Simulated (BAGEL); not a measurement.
**CH5BFO− (SMILES CO[BH2-]F): HF/3-21G (density fitting with qzvpp-jkfit)**

Aim: the energy change on altering one bond length of CH5BFO− at HF/3-21G (density fitting with qzvpp-jkfit), from 2 runs. 

The results are computed with BAGEL 1.2.2.

6 further runs of the same task are left out: 5 that didn't finish, 1 set aside as unsound or not needed. Runs told in other sessions of the task aren't counted.

## 1. The molecule

The species is CH5BFO− (9 atoms), meant as a singlet with charge -1. As SMILES, `CO[BH2-]F`. Geometry: relaxed at GFN2-xTB. This is one conformer, not always the lowest.

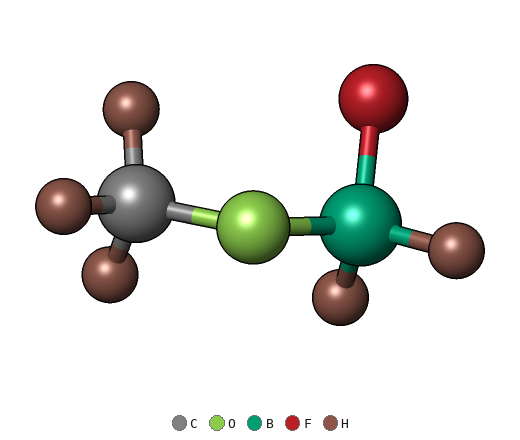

Viewed from a chosen angle; carbon grey, oxygen green, boron teal, fluorine red, hydrogen brown.

## 2. A single-point energy at HF/3-21G (density fitting with qzvpp-jkfit)

job.json reads:

```json
{ "bagel" : [

{
  "title" : "molecule",
  "basis" : "3-21g",
  "df_basis" : "qzvpp-jkfit",
  "angstrom" : "true",
  "geometry" : [
    { "atom" : "C", "xyz" : [      -0.702570,       0.883720,      -0.421190 ] },
    { "atom" : "O", "xyz" : [      -0.021970,       0.477570,       0.702640 ] },
    { "atom" : "B", "xyz" : [       0.667880,      -0.838030,       0.563600 ] },
    { "atom" : "F", "xyz" : [       1.697590,      -0.745800,      -0.445380 ] },
    { "atom" : "H", "xyz" : [      -1.503990,       0.172220,      -0.702480 ] },
    { "atom" : "H", "xyz" : [      -1.167310,       1.863550,      -0.225200 ] },
    { "atom" : "H", "xyz" : [      -0.042160,       0.986670,      -1.299070 ] },
    { "atom" : "H", "xyz" : [      -0.116840,      -1.717360,       0.197160 ] },
    { "atom" : "H", "xyz" : [       1.189360,      -1.082540,       1.629940 ] }
  ]
},

{
  "title" : "hf",
  "charge" : -1
},

{
  "title" : "print",
  "file" : "orbitals.molden",
  "orbitals" : "true"
}

]}
```

Command:

```bash
$ BAGEL_NUM_THREADS=1 BAGEL job.json > job.out
```

Log:

```text
* using 1 threads per process

  ===============================================================
  ===============================================================

  *** Geometry ***

  { "atom" : "C", "xyz" : [     -1.327665,      1.669989,     -0.795934 ] },
  { "atom" : "O", "xyz" : [     -0.041517,      0.902477,      1.327797 ] },
  { "atom" : "B", "xyz" : [      1.262110,     -1.583647,      1.065050 ] },
  { "atom" : "F", "xyz" : [      3.207980,     -1.409358,     -0.841646 ] },
  { "atom" : "H", "xyz" : [     -2.842129,      0.325449,     -1.327495 ] },
  { "atom" : "H", "xyz" : [     -2.205896,      3.521599,     -0.425566 ] },
  { "atom" : "H", "xyz" : [     -0.079671,      1.864536,     -2.454887 ] },
  { "atom" : "H", "xyz" : [     -0.220796,     -3.245340,      0.372578 ] },
  { "atom" : "H", "xyz" : [      2.247565,     -2.045704,      3.080140 ] },

  Number of auxiliary basis functions:      394

  Since a DF basis is specified, we compute 2- and 3-index integrals:
    o Being stored without compression. Storage requirement is 0.007 GB

  Number of basis functions:       46
  Number of electrons      :       33

    * METHOD: MOLECULE                             0.18

  *** RHF ***

  === Nuclear Repulsion ===
   120.2039782634

      * DIIS with orbital gradients will be used.

  === RHF iteration (3-21g) ===
      0       -238.37181406          0.03053014           0.03
      1       -238.48840955          0.01649291           0.03
      2       -238.52604969          0.00187986           0.03
      3       -238.52688865          0.00049747           0.03
      4       -238.52693700          0.00015679           0.03
      5       -238.52694375          0.00004093           0.03
      6       -238.52694429          0.00001438           0.03
      7       -238.52694435          0.00000234           0.03
      8       -238.52694435          0.00000076           0.03
      9       -238.52694435          0.00000027           0.03
     10       -238.52694435          0.00000009           0.03
     11       -238.52694435          0.00000004           0.03
     12       -238.52694435          0.00000001           0.03
     13       -238.52694435          0.00000000           0.03
    * SCF iteration converged.

    * Permanent dipole moment:
           (    0.769502,    -1.008333,     0.920887) a.u.

    * METHOD: HF                                   0.50

    * METHOD: PRINT                                0.01

  ===============================================================
```

Wall time 0.84 s (1 thread of Arm Neoverse N1, shared host); peak memory 0.082 GiB.

## 3. The distorted shape

input.json reads:

```json
{ "bagel": [

{
  "title": "molecule",
  "basis": "3-21g",
  "df_basis": "qzvpp-jkfit",
  "angstrom": true,
  "geometry": [
    { "atom": "C", "xyz": [   -1.119755,    1.079328,   -1.274263 ] },
    { "atom": "O", "xyz": [   -0.439155,    0.673178,   -0.150433 ] },
    { "atom": "B", "xyz": [    0.250695,   -0.642422,   -0.289473 ] },
    { "atom": "F", "xyz": [    1.280405,   -0.550192,   -1.298453 ] },
    { "atom": "H", "xyz": [   -1.921175,    0.367828,   -1.555553 ] },
    { "atom": "H", "xyz": [   -1.584495,    2.059158,   -1.078273 ] },
    { "atom": "H", "xyz": [   -0.459345,    1.182278,   -2.152143 ] },
    { "atom": "H", "xyz": [   -0.534025,   -1.521752,   -0.655913 ] },
    { "atom": "H", "xyz": [    1.189360,   -1.082540,    1.629940 ] }
  ]
},
{ "title": "hf", "charge": -1 },
{ "title": "print", "file": "orbitals.molden", "orbitals": true }

]}
```

Command:

```bash
$ BAGEL_NUM_THREADS=1 BAGEL input.json > input.out
```

Log:

```text
* using 1 threads per process

  ===============================================================
  ===============================================================

  *** Geometry ***

  { "atom" : "C", "xyz" : [     -2.116030,      2.039634,     -2.408008 ] },
  { "atom" : "O", "xyz" : [     -0.829883,      1.272122,     -0.284277 ] },
  { "atom" : "B", "xyz" : [      0.473745,     -1.214002,     -0.547025 ] },
  { "atom" : "F", "xyz" : [      2.419615,     -1.039712,     -2.453721 ] },
  { "atom" : "H", "xyz" : [     -3.630495,      0.695094,     -2.939569 ] },
  { "atom" : "H", "xyz" : [     -2.994262,      3.891245,     -2.037641 ] },
  { "atom" : "H", "xyz" : [     -0.868036,      2.234182,     -4.066961 ] },
  { "atom" : "H", "xyz" : [     -1.009161,     -2.875695,     -1.239496 ] },
  { "atom" : "H", "xyz" : [      2.247565,     -2.045704,      3.080140 ] },

  Number of auxiliary basis functions:      394

  Since a DF basis is specified, we compute 2- and 3-index integrals:
    o Being stored without compression. Storage requirement is 0.007 GB

  Number of basis functions:       46
  Number of electrons      :       33

    * METHOD: MOLECULE                             0.18

  *** RHF ***

  === Nuclear Repulsion ===
   117.7683403813

      * DIIS with orbital gradients will be used.

  === RHF iteration (3-21g) ===
      0       -238.28079097          0.03072489           0.03
      1       -238.39678277          0.01701656           0.03
      2       -238.43627129          0.00200716           0.03
      3       -238.43738380          0.00043900           0.03
      4       -238.43743102          0.00017322           0.03
      5       -238.43743926          0.00003695           0.03
      6       -238.43743969          0.00001257           0.03
      7       -238.43743973          0.00000281           0.03
      8       -238.43743974          0.00000057           0.03
      9       -238.43743974          0.00000017           0.03
     10       -238.43743974          0.00000006           0.03
     11       -238.43743974          0.00000002           0.03
     12       -238.43743974          0.00000001           0.03
    * SCF iteration converged.

    * Permanent dipole moment:
           (    1.479501,    -1.368660,     2.262587) a.u.

    * METHOD: HF                                   0.48

    * METHOD: PRINT                                0.01

  ===============================================================
```

Run time: 0.84 s. Hardware: 1 thread of Arm Neoverse N1, shared host; peak memory 0.082 GiB.

## 4. Outcome

Level: HF/3-21G (density fitting with qzvpp-jkfit).

| quantity | value |
| --- | --- |
| first shape: total energy | -238.52694 Eh |
| first shape: HOMO energy | -4.54 eV |
| first shape: LUMO energy | 12.54 eV |
| first shape: HOMO–LUMO gap (to an unbound level, set by the basis) | 17.08 eV |
| distorted shape: total energy | -238.43744 Eh |
| distorted shape: HOMO energy | -2.48 eV |
| distorted shape: LUMO energy | 10.53 eV |
| distorted shape: HOMO–LUMO gap (to an unbound level, set by the basis) | 13.02 eV |
| energy change with the B3–H9 bond stretched from 1.212 to 2.181 Å | 2.436 eV |

In words: With the B3–H9 bond stretched from 1.212 to 2.181 Å the energy rises by 2.44 eV (56 kcal/mol). The first shape isn't relaxed at this level, so the change isn't measured from a minimum.
